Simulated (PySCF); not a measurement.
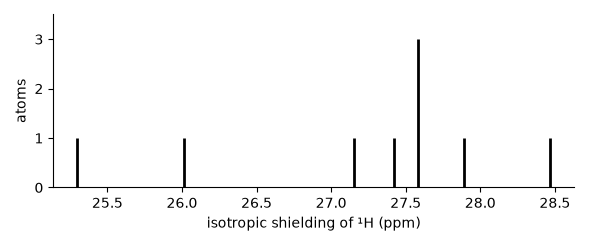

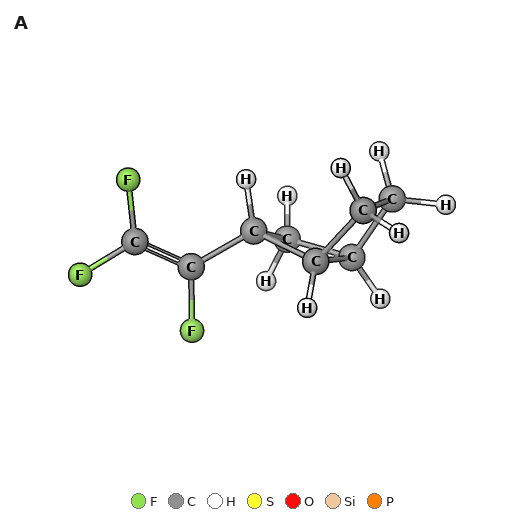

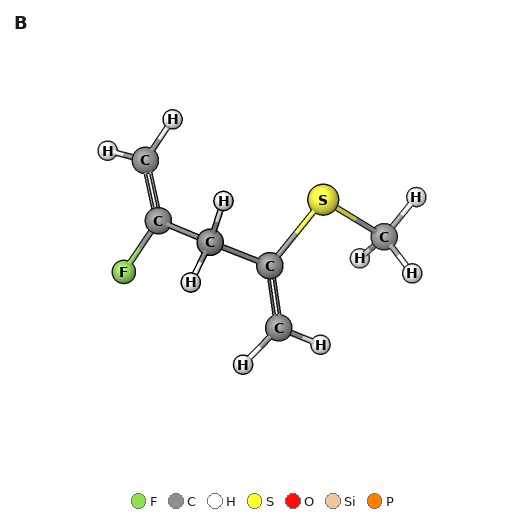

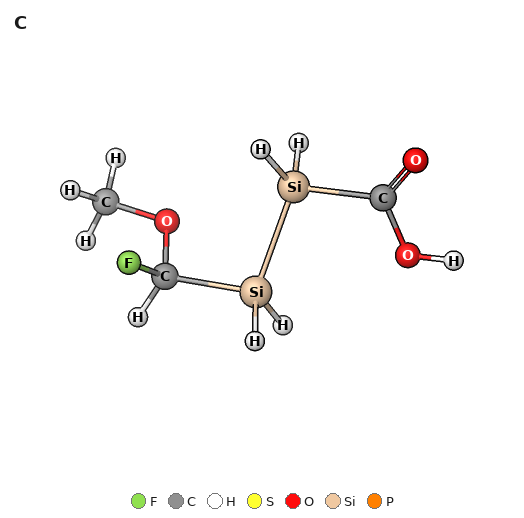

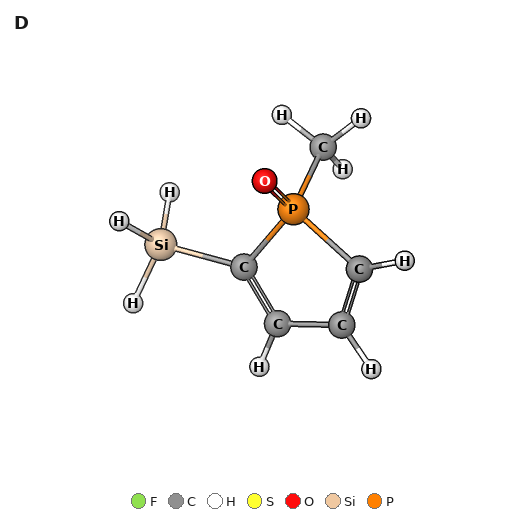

The sticks are computed shieldings of one of the molecules, for one fixed geometry (GFN2-xTB) with near-equal lines merged to their mean. Low shielding means a high chemical shift. Method: GIAO PBE0/pcSseg-1 NMR shielding, non-relativistic, gas phase (PySCF 2.14.0).

Match the spectrum to a structure.

C, `CO[C@H](F)[SiH2][SiH2]C(=O)O`. Its 9 H atoms give lines at 25.30, 26.01, 27.15, 27.42, 27.58 (3 atoms), 27.89, 28.47 ppm.

The geometry is semi-empirical. Around P, Si such bond lengths and angles can be off by a tenth of an ångström or more and by several degrees, and values that hang on the shape move with them.

Cost: 4 timed runs behind this (PBE0/pcSseg-1 NMR shielding; inputs of 17 to 20 atoms) took 38 to 65 s of wall time each, on 1 to 2 threads of various Arm Neoverse and Intel Xeon processors. The hosts were shared, so the times are rough.
